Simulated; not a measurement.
**Geometry relaxation of RbHg (part 1 of 3)**

System: RbHg (P6/mmm, 6 atoms in the cell).
Method: DFT PBE, scalar-relativistic, plane waves, PAW.

The structure was built on a prototype by a generator; it need not be a known phase. The run did not end well. It belongs to a series of runs on one base structure; here: CoSn type (P6/mmm, No. 191).

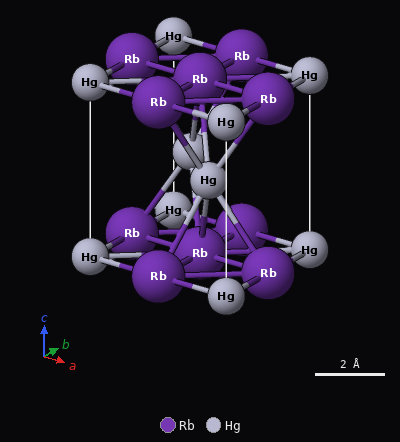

Fig. 1: The starting structure (ball-and-stick view of the cell of the calculation, seen slightly off an axis). Near neighbours in the crystal (not all of them lie inside the picture): Rb has 6 Hg at 3.21 to 3.24 Å and 4 Rb at 3.24 Å; Hg has 6 Rb at 3.21 to 3.24 Å.

## Input
```yaml
crystal:
  lattice:
    - [6.4704622307, 0.0, 0.0]
    - [-3.2352311153, 5.603584666, 0.0]
    - [0.0, 0.0, 5.2204865725]
  atoms:
    - { symbol: Rb, position: [0.5, 0.0, 0.0] }
    - { symbol: Rb, position: [0.5, 0.5, 0.0] }
    - { symbol: Rb, position: [0.0, 0.5, 0.0] }
    - { symbol: Hg, position: [0.0, 0.0, 0.0] }
    - { symbol: Hg, position: [0.3333333333, 0.6666666667, 0.5] }
    - { symbol: Hg, position: [0.6666666667, 0.3333333333, 0.5] }
basis:
  ecutwfc: 420
kpoints:
  mp_grid: { grid: [3, 3, 4] }
hamiltonian:
  xc: pbe
scf:
  occupations: { method: gaussian, width: 0.1 }
  lower_state_search: "off"
output:
  forces: true
  stress: true
  eigenvalues: true
relax:
  adjacent_minimum: "off"
  f_tol: 0.04
  max_steps: 70
  cell: { stress_tol: 0.4 }
```

Hardware: 1 thread of Intel Xeon (Sapphire Rapids), 176 GiB of memory available, shared host.

Run as:
```bash
dft run input.yaml --threads 1 --pin off --max-ram 2560MiB --backend cpu --events-out ev --progress --plain --runs-dir out
```

## Output
```
Engine: dft, x86_64-unknown-linux-gnu
Pseudopotentials: kind: paw
Pseudopotential: Rb, paw, valence charge 9, recommended cutoff 420 eV (normal), Rb.paw
Pseudopotential: Hg, paw, valence charge 20, recommended cutoff 420 eV (normal), Hg.paw
Functional definition: PBE
  parameter kappa = 0.804
  parameter beta = 0.06672455060314922
  exchange = pbe_x(kappa = kappa, mu = beta*pi^2/3)
  correlation = pbe_c(beta = beta)
Crystal: 6 atoms, lattice volume = 189.283 Å³
Basis set: ecut = 420 eV, 3713 PW (Γ), exchange–correlation on 90×90×72 points (8 copies of the dense FFT grid, shifted against one another)
Bands: 53, of which v1, the nominal top of the filled ones, is band 44 counted from 1 (43 counted from 0)
Symmetry: 24 space group operations
Space group: P6/mmm (ITA 191), of the structure as read, at distance tolerance 5.7e-5 Å
k-points: 9 of 36
Non-local potential: Rb, projectors of the file, l = 0: 3, l = 1: 2, l = 2: 2
Non-local potential: Hg, projectors of the file, l = 0: 3, l = 1: 2, l = 2: 2, l = 3: 1
PAW form: soft (Blöchl's): semilocal exchange-correlation on the pseudo side does not see the compensation charge
PAW one-centre angular grid: Rb, 110 points (default); XC on 64 Gauss nodes
PAW one-centre angular grid: Hg, 590 points (default); XC on 64 Gauss nodes
Initial density: superposition of atomic densities (neutral atoms: chi_scale 0, normalization atom), corrected by the library's trained network
Initial wavefunctions: pseudopotential atomic-orbital guess
Functional: x = pbe(κ = 0.804, μ = 0.2195149727645171), c = pbe(β = 0.06672455060314922)
SCF iter   1: F=—  HF=-51239.160340 eV  |F-HF|=—  |Δ(HF+E_count)|=         —  Δρ=4.32e-3  dr2=1.48e-1  ethr=1.77e-3  ⟨swp⟩=10.6  Hψ=2067  notcnv=0
preconditioner: auto → LDOS  [metal: Δε(μ)=0.078 eV  Ē_g=10.761 eV  σ=0.100 eV  W_gap=0.37  n_scr=44 (ndim 8)  ℏωp=20.4 eV  f_vac=0.067  D(μ)=5.64/eV (n_scr^D=44)  β→1.0]
SCF iter   2: F=—  HF=-51239.129280 eV  |F-HF|=—  |Δ(HF+E_count)|=   3.11e-2  Δρ=1.63e-3  dr2=1.44e-2  ethr=1.70e-4  ⟨swp⟩=2.1  Hψ=609  notcnv=0
SCF iter   3: F=—  HF=-51239.130031 eV  |F-HF|=—  |Δ(HF+E_count)|=   7.50e-4  Δρ=1.14e-3  dr2=4.29e-3  ethr=1.66e-5  ⟨swp⟩=2.0  Hψ=610  notcnv=0
SCF iter   4: F=—  HF=-51239.129704 eV  |F-HF|=—  |Δ(HF+E_count)|=   3.27e-4  Δρ=8.16e-4  dr2=1.58e-3  ethr=4.93e-6  ⟨swp⟩=2.0  Hψ=798  notcnv=0
SCF iter   5: F=—  HF=-51239.129269 eV  |F-HF|=—  |Δ(HF+E_count)|=   4.35e-4  Δρ=1.66e-4  dr2=5.39e-5  ethr=1.81e-6  ⟨swp⟩=2.0  Hψ=773  notcnv=0
SCF iter   6: F=—  HF=-51239.129260 eV  |F-HF|=—  |Δ(HF+E_count)|=   8.81e-6  Δρ=3.53e-5  dr2=2.72e-6  ethr=6.20e-8  ⟨swp⟩=2.0  Hψ=703  notcnv=0
SCF iter   7: F=—  HF=-51239.129263 eV  |F-HF|=—  |Δ(HF+E_count)|=   3.28e-6  Δρ=8.99e-6  dr2=1.86e-7  ethr=3.13e-9  ⟨swp⟩=2.0  Hψ=701  notcnv=0
SCF iter   8: F=-51239.129263 eV  HF=-51239.129263 eV  |F-HF|=4.92e-8  |Δ(HF+E_count)|=   1.54e-7  Δρ=4.87e-6  dr2=7.02e-8  ethr=1.15e-10  ⟨swp⟩=10.4  Hψ=2017  notcnv=0
SCF 1 converged in 8 iterations: F = -51239.129263 eV  dr2 = 7.02e-8
  greatest PAW one-centre occupation: 1.000 electrons in one spin orbital (limit 2), on the Hg atom at site 5 (counted from 0), in its partial waves of l = 0
relax step   1: F+E_penalty+E_count = -51239.12926338 eV  Δ(F+E_penalty+E_count) = +0.000e0 eV  max|allowed force component| = 1.099e-17 eV/Å  Δτ_max = 0.0000 Å  P = +10.373 GPa  Ω = 189.283 Å³  (8 SCF iters, dr2 threshold 1.00e-7 eV, accepted)
Crystal: 6 atoms, lattice volume = 215.838 Å³
Basis set: ecut = 420 eV, 4219 PW (Γ), exchange–correlation on 90×90×72 points (8 copies of the dense FFT grid, shifted against one another)
Initial density: handed on by an earlier stage of this run
Initial wavefunctions: those handed on with the density
iter 1 solved again at ethr=1.40e-4 eV; its pass at ethr=3.10e-3 eV (dr2=1.22e-1 eV) is discarded
SCF iter   1: F=—  HF=-51240.532900 eV  |F-HF|=—  |Δ(HF+E_count)|=         —  Δρ=4.85e-3  dr2=1.24e-1  ethr=1.40e-4  ⟨swp⟩=1.0  Hψ=2376  notcnv=0
preconditioner: auto → LDOS  [metal: Δε(μ)=0.018 eV  Ē_g=10.632 eV  σ=0.100 eV  W_gap=0.10  n_scr=46 (ndim 8)  ℏωp=19.1 eV  f_vac=0.067  D(μ)=8.97/eV (n_scr^D=70)  β→1.0]
SCF iter   2: F=—  HF=-51240.510845 eV  |F-HF|=—  |Δ(HF+E_count)|=   2.21e-2  Δρ=6.41e-3  dr2=8.81e-2  ethr=1.40e-4  ⟨swp⟩=2.6  Hψ=968  notcnv=0
SCF iter   3: F=—  HF=-51240.491187 eV  |F-HF|=—  |Δ(HF+E_count)|=   1.97e-2  Δρ=1.25e-3  dr2=1.01e-2  ethr=1.01e-4  ⟨swp⟩=2.0  Hψ=787  notcnv=0
SCF iter   4: F=—  HF=-51240.490422 eV  |F-HF|=—  |Δ(HF+E_count)|=   7.66e-4  Δρ=6.09e-4  dr2=2.31e-3  ethr=1.17e-5  ⟨swp⟩=2.0  Hψ=623  notcnv=0
SCF iter   5: F=—  HF=-51240.490650 eV  |F-HF|=—  |Δ(HF+E_count)|=   2.28e-4  Δρ=1.58e-4  dr2=9.83e-5  ethr=2.65e-6  ⟨swp⟩=2.0  Hψ=659  notcnv=0
SCF iter   6: F=—  HF=-51240.490555 eV  |F-HF|=—  |Δ(HF+E_count)|=   9.46e-5  Δρ=7.79e-5  dr2=1.84e-5  ethr=1.13e-7  ⟨swp⟩=2.0  Hψ=704  notcnv=0
SCF iter   7: F=—  HF=-51240.490554 eV  |F-HF|=—  |Δ(HF+E_count)|=   1.01e-6  Δρ=4.17e-5  dr2=3.46e-6  ethr=2.11e-8  ⟨swp⟩=2.0  Hψ=809  notcnv=0
SCF iter   8: F=-51240.490555 eV  HF=-51240.490555 eV  |F-HF|=8.63e-8  |Δ(HF+E_count)|=   4.31e-7  Δρ=7.26e-6  dr2=1.36e-7  ethr=6.90e-10  ⟨swp⟩=8.1  Hψ=2077  notcnv=0
SCF 2 converged in 8 iterations: F = -51240.490555 eV  dr2 = 1.36e-7
relax step   2: F+E_penalty+E_count = -51240.49055487 eV  Δ(F+E_penalty+E_count) = -1.361e0 eV  max|allowed force component| = 2.409e-17 eV/Å  Δτ_max = 0.0000 Å  P = +6.261 GPa  Ω = 215.838 Å³  energy of the carried Pulay correction = -3.219e-3 eV  (8 SCF iters, dr2 threshold 6.00e-7 eV, accepted)
Crystal: 6 atoms, lattice volume = 243.574 Å³
Basis set: ecut = 420 eV, 4765 PW (Γ), exchange–correlation on 90×90×72 points (8 copies of the dense FFT grid, shifted against one another)
iter 1 solved again at ethr=9.82e-5 eV; its pass at ethr=3.10e-3 eV (dr2=8.54e-2 eV) is discarded
SCF iter   1: F=—  HF=-51241.398535 eV  |F-HF|=—  |Δ(HF+E_count)|=         —  Δρ=3.95e-3  dr2=9.36e-2  ethr=9.82e-5  ⟨swp⟩=1.2  Hψ=2112  notcnv=0
preconditioner: auto → LDOS  [metal: Δε(μ)=0.047 eV  Ē_g=10.440 eV  σ=0.100 eV  W_gap=0.26  n_scr=46 (ndim 8)  ℏωp=18.0 eV  f_vac=0.098  D(μ)=7.71/eV (n_scr^D=58)  β→1.0]
SCF iter   2: F=—  HF=-51241.379892 eV  |F-HF|=—  |Δ(HF+E_count)|=   1.86e-2  Δρ=5.30e-3  dr2=6.64e-2  ethr=9.82e-5  ⟨swp⟩=2.3  Hψ=932  notcnv=0
SCF iter   3: F=—  HF=-51241.363936 eV  |F-HF|=—  |Δ(HF+E_count)|=   1.60e-2  Δρ=8.41e-4  dr2=4.17e-3  ethr=7.63e-5  ⟨swp⟩=2.0  Hψ=909  notcnv=0
SCF iter   4: F=—  HF=-51241.363752 eV  |F-HF|=—  |Δ(HF+E_count)|=   1.84e-4  Δρ=3.44e-4  dr2=5.55e-4  ethr=4.79e-6  ⟨swp⟩=2.0  Hψ=624  notcnv=0
SCF iter   5: F=—  HF=-51241.364037 eV  |F-HF|=—  |Δ(HF+E_count)|=   2.85e-4  Δρ=9.96e-5  dr2=2.46e-5  ethr=6.38e-7  ⟨swp⟩=2.0  Hψ=696  notcnv=0
SCF iter   6: F=—  HF=-51241.364050 eV  |F-HF|=—  |Δ(HF+E_count)|=   1.30e-5  Δρ=6.02e-5  dr2=1.11e-5  ethr=2.83e-8  ⟨swp⟩=2.0  Hψ=822  notcnv=0
SCF iter   7: F=-51241.364048 eV  HF=-51241.364048 eV  |F-HF|=2.75e-7  |Δ(HF+E_count)|=   1.93e-6  Δρ=1.04e-5  dr2=4.67e-7  ethr=6.90e-10  ⟨swp⟩=8.1  Hψ=2137  notcnv=0
SCF 3 converged in 7 iterations: F = -51241.364048 eV  dr2 = 4.67e-7
relax step   3: F+E_penalty+E_count = -51241.36404847 eV  Δ(F+E_penalty+E_count) = -8.735e-1 eV  max|allowed force component| = 1.195e-17 eV/Å  Δτ_max = 0.0000 Å  P = +3.686 GPa  Ω = 243.574 Å³  energy of the carried Pulay correction = -6.162e-3 eV  (7 SCF iters, dr2 threshold 6.00e-7 eV, accepted)
Crystal: 6 atoms, lattice volume = 272.562 Å³
Basis set: ecut = 420 eV, 5371 PW (Γ), exchange–correlation on 90×90×72 points (8 copies of the dense FFT grid, shifted against one another)
iter 1 solved again at ethr=8.57e-5 eV; its pass at ethr=3.10e-3 eV (dr2=7.45e-2 eV) is discarded
SCF iter   1: F=—  HF=-51241.894793 eV  |F-HF|=—  |Δ(HF+E_count)|=         —  Δρ=3.42e-3  dr2=8.27e-2  ethr=8.57e-5  ⟨swp⟩=1.0  Hψ=2100  notcnv=0
preconditioner: auto → LDOS  [metal: Δε(μ)=0.020 eV  Ē_g=10.287 eV  σ=0.100 eV  W_gap=0.11  n_scr=58 (ndim 8)  ℏωp=17.0 eV  f_vac=0.128  D(μ)=8.24/eV (n_scr^D=58)  β→1.0]
SCF iter   2: F=—  HF=-51241.873296 eV  |F-HF|=—  |Δ(HF+E_count)|=   2.15e-2  Δρ=4.35e-3  dr2=5.30e-2  ethr=8.57e-5  ⟨swp⟩=2.3  Hψ=742  notcnv=0
SCF iter   3: F=—  HF=-51241.863184 eV  |F-HF|=—  |Δ(HF+E_count)|=   1.01e-2  Δρ=1.03e-3  dr2=5.81e-3  ethr=6.09e-5  ⟨swp⟩=3.0  Hψ=912  notcnv=0
SCF iter   4: F=—  HF=-51241.862452 eV  |F-HF|=—  |Δ(HF+E_count)|=   7.32e-4  Δρ=3.17e-4  dr2=7.70e-4  ethr=6.68e-6  ⟨swp⟩=2.0  Hψ=627  notcnv=0
SCF iter   5: F=—  HF=-51241.862848 eV  |F-HF|=—  |Δ(HF+E_count)|=   3.96e-4  Δρ=9.29e-5  dr2=6.52e-5  ethr=8.85e-7  ⟨swp⟩=2.0  Hψ=686  notcnv=0
SCF iter   6: F=—  HF=-51241.862863 eV  |F-HF|=—  |Δ(HF+E_count)|=   1.52e-5  Δρ=3.15e-5  dr2=1.06e-5  ethr=7.49e-8  ⟨swp⟩=2.6  Hψ=720  notcnv=0
SCF iter   7: F=—  HF=-51241.862865 eV  |F-HF|=—  |Δ(HF+E_count)|=   2.02e-6  Δρ=1.27e-5  dr2=1.09e-6  ethr=1.21e-8  ⟨swp⟩=2.0  Hψ=494  notcnv=0
SCF iter   8: F=-51241.862866 eV  HF=-51241.862866 eV  |F-HF|=1.85e-8  |Δ(HF+E_count)|=   2.52e-7  Δρ=3.85e-6  dr2=4.96e-8  ethr=6.90e-10  ⟨swp⟩=8.9  Hψ=1898  notcnv=0
SCF 4 converged in 8 iterations: F = -51241.862866 eV  dr2 = 4.96e-8
relax step   4: F+E_penalty+E_count = -51241.86286560 eV  Δ(F+E_penalty+E_count) = -4.988e-1 eV  max|allowed force component| = 3.431e-17 eV/Å  Δτ_max = 0.0000 Å  P = +1.654 GPa  Ω = 272.562 Å³  energy of the carried Pulay correction = -8.867e-3 eV  (8 SCF iters, dr2 threshold 6.00e-7 eV, accepted)
Crystal: 6 atoms, lattice volume = 301.619 Å³
Basis set: ecut = 420 eV, 5881 PW (Γ), exchange–correlation on 90×90×72 points (8 copies of the dense FFT grid, shifted against one another)
iter 1 solved again at ethr=7.43e-5 eV; its pass at ethr=3.10e-3 eV (dr2=6.47e-2 eV) is discarded
SCF iter   1: F=—  HF=-51242.014502 eV  |F-HF|=—  |Δ(HF+E_count)|=         —  Δρ=3.12e-3  dr2=7.03e-2  ethr=7.43e-5  ⟨swp⟩=1.7  Hψ=2252  notcnv=0
preconditioner: auto → LDOS  [metal: Δε(μ)=0.057 eV  Ē_g=10.145 eV  σ=0.100 eV  W_gap=0.29  n_scr=58 (ndim 8)  ℏωp=16.1 eV  f_vac=0.160  D(μ)=7.72/eV (n_scr^D=44)  β→1.0]
SCF iter   2: F=—  HF=-51241.990833 eV  |F-HF|=—  |Δ(HF+E_count)|=   2.37e-2  Δρ=3.19e-3  dr2=3.38e-2  ethr=7.43e-5  ⟨swp⟩=2.4  Hψ=743  notcnv=0
SCF iter   3: F=—  HF=-51241.987011 eV  |F-HF|=—  |Δ(HF+E_count)|=   3.82e-3  Δρ=1.14e-3  dr2=6.90e-3  ethr=3.88e-5  ⟨swp⟩=2.4  Hψ=915  notcnv=0
SCF iter   4: F=—  HF=-51241.985854 eV  |F-HF|=—  |Δ(HF+E_count)|=   1.16e-3  Δρ=3.29e-4  dr2=1.16e-3  ethr=7.93e-6  ⟨swp⟩=2.0  Hψ=626  notcnv=0
SCF iter   5: F=—  HF=-51241.986100 eV  |F-HF|=—  |Δ(HF+E_count)|=   2.46e-4  Δρ=1.24e-4  dr2=1.34e-4  ethr=1.33e-6  ⟨swp⟩=2.0  Hψ=687  notcnv=0
SCF iter   6: F=—  HF=-51241.986148 eV  |F-HF|=—  |Δ(HF+E_count)|=   4.81e-5  Δρ=6.19e-5  dr2=2.11e-5  ethr=1.54e-7  ⟨swp⟩=2.0  Hψ=634  notcnv=0
SCF iter   7: F=—  HF=-51241.986154 eV  |F-HF|=—  |Δ(HF+E_count)|=   5.97e-6  Δρ=4.07e-5  dr2=1.00e-5  ethr=2.42e-8  ⟨swp⟩=2.3  Hψ=807  notcnv=0
SCF iter   8: F=-51241.986154 eV  HF=-51241.986153 eV  |F-HF|=5.50e-7  |Δ(HF+E_count)|=   1.06e-6  Δρ=9.92e-6  dr2=5.65e-7  ethr=6.90e-10  ⟨swp⟩=7.8  Hψ=2205  notcnv=0
SCF 5 converged in 8 iterations: F = -51241.986154 eV  dr2 = 5.65e-7
relax step   5: F+E_penalty+E_count = -51241.98615351 eV  Δ(F+E_penalty+E_count) = -1.233e-1 eV  max|allowed force component| = 2.544e-17 eV/Å  Δτ_max = 0.0000 Å  P = -0.430 GPa  Ω = 301.619 Å³  energy of the carried Pulay correction = -1.127e-2 eV  (8 SCF iters, dr2 threshold 6.00e-7 eV, accepted)
Crystal: 6 atoms, lattice volume = 295.153 Å³
Basis set: ecut = 420 eV, 5749 PW (Γ), exchange–correlation on 90×90×72 points (8 copies of the dense FFT grid, shifted against one another)
iter 1 solved again at ethr=3.49e-6 eV; its pass at ethr=3.10e-3 eV (dr2=3.04e-3 eV) is discarded
SCF iter   1: F=—  HF=-51241.995697 eV  |F-HF|=—  |Δ(HF+E_count)|=         —  Δρ=6.95e-4  dr2=3.06e-3  ethr=3.49e-6  ⟨swp⟩=1.6  Hψ=2034  notcnv=0
preconditioner: auto → LDOS  [metal: Δε(μ)=0.020 eV  Ē_g=10.074 eV  σ=0.100 eV  W_gap=0.11  n_scr=58 (ndim 8)  ℏωp=16.3 eV  f_vac=0.163  D(μ)=7.55/eV (n_scr^D=44)  β→1.0]
SCF iter   2: F=—  HF=-51241.994576 eV  |F-HF|=—  |Δ(HF+E_count)|=   1.12e-3  Δρ=6.44e-4  dr2=1.37e-3  ethr=3.49e-6  ⟨swp⟩=2.0  Hψ=659  notcnv=0
SCF iter   3: F=—  HF=-51241.994488 eV  |F-HF|=—  |Δ(HF+E_count)|=   8.79e-5  Δρ=2.49e-4  dr2=2.99e-4  ethr=1.57e-6  ⟨swp⟩=2.0  Hψ=842  notcnv=0
SCF iter   4: F=—  HF=-51241.994401 eV  |F-HF|=—  |Δ(HF+E_count)|=   8.67e-5  Δρ=7.03e-5  dr2=4.76e-5  ethr=3.43e-7  ⟨swp⟩=2.0  Hψ=648  notcnv=0
SCF iter   5: F=—  HF=-51241.994416 eV  |F-HF|=—  |Δ(HF+E_count)|=   1.47e-5  Δρ=2.71e-5  dr2=5.58e-6  ethr=5.47e-8  ⟨swp⟩=2.0  Hψ=709  notcnv=0
SCF iter   6: F=—  HF=-51241.994417 eV  |F-HF|=—  |Δ(HF+E_count)|=   8.39e-7  Δρ=1.37e-5  dr2=8.90e-7  ethr=6.41e-9  ⟨swp⟩=2.0  Hψ=656  notcnv=0
SCF iter   7: F=-51241.994417 eV  HF=-51241.994417 eV  |F-HF|=1.79e-7  |Δ(HF+E_count)|=   1.62e-7  Δρ=6.60e-6  dr2=3.52e-7  ethr=6.90e-10  ⟨swp⟩=6.8  Hψ=1704  notcnv=0
SCF 6 converged in 7 iterations: F = -51241.994417 eV  dr2 = 3.52e-7
relax step   6: F+E_penalty+E_count = -51241.99441693 eV  Δ(F+E_penalty+E_count) = -8.263e-3 eV  max|allowed force component| = 5.744e-17 eV/Å  Δτ_max = 0.0000 Å  P = +0.066 GPa  Ω = 295.153 Å³  energy of the carried Pulay correction = -1.076e-2 eV  (7 SCF iters, dr2 threshold 6.00e-7 eV, accepted)
Basis set: ecut = 420 eV, 5749 PW (Γ), exchange–correlation on 108×108×80 points (8 copies of the dense FFT grid, shifted against one another)
Initial wavefunctions: pseudopotential atomic-orbital guess (no wavefunctions were taken with the density)
iter 1 solved again at ethr=5.33e-6 eV; its pass at ethr=3.10e-3 eV (dr2=4.64e-3 eV) is discarded
```

Time and hardware: the PBE cell relaxation behind this (6 atoms in its input) was stopped at its time limit after 93 s of wall time on one thread of Intel Xeon Platinum 8488C (Sapphire Rapids). The machine was shared, and the program was a development build.
